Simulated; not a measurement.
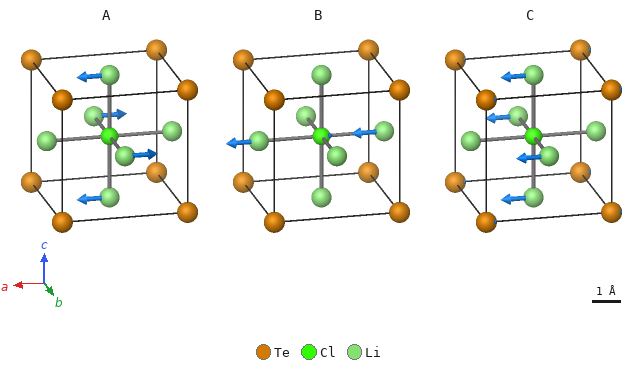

Modes of solid Li3TeCl (a generated structure) at a fixed volume, space group Pm-3m (No. 221), at the zone centre (one member of each degenerate set). The blue arrows give the relative displacements of the atoms. A ball-and-stick model of the cell of the calculation, seen from a free direction. Only the shorter bonds are drawn.

The calculation used DFT PBEsol, scalar-relativistic, plane waves, PAW.

Frequencies are those without the non-analytic (LO–TO) term.

Q: Which are infrared-active and which Raman-active?

A: A is T₂u, silent by symmetry (neither infrared- nor Raman-active) (131i cm⁻¹). B is T₁u, infrared-active by symmetry (443 cm⁻¹). C is T₁u, infrared-active by symmetry (131i cm⁻¹). The crystal has a centre of inversion, so no mode is both.

The PBEsol phonon run behind this took 4.3 min (wall time) on one thread of Arm Neoverse N1. The host was shared with other jobs. The program was a development build.
